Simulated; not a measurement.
```xyz
6
charge 1, multiplicity 1
C    -0.4708   -0.1369   -0.1214
Al    0.4935    0.4134   -1.5425
Al   -0.1184   -0.3042    1.6393
H    -1.4928   -0.4347   -0.3852
H     1.3612    0.8960   -2.7429
H     0.2273   -0.4336    3.1528
```

What structure does this define?

Formula CH3Al2(+). The point group is C2v. All atoms lie on one plane. Coordination: 1 C trigonal planar; 2 Al linear.

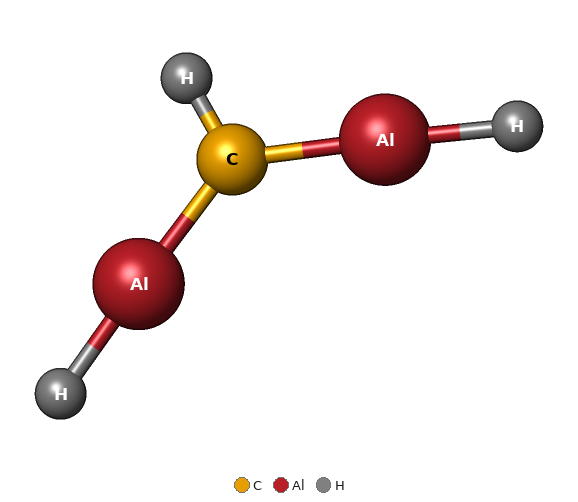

Figure made from data computed with an electronic-structure code.

Timing: the r2SCAN-D4/def2-TZVPP run behind this (6 atoms in its input) took 2.3 s of wall time on 2 threads of Arm Neoverse V2. The host was shared with other jobs. The program was a development build.
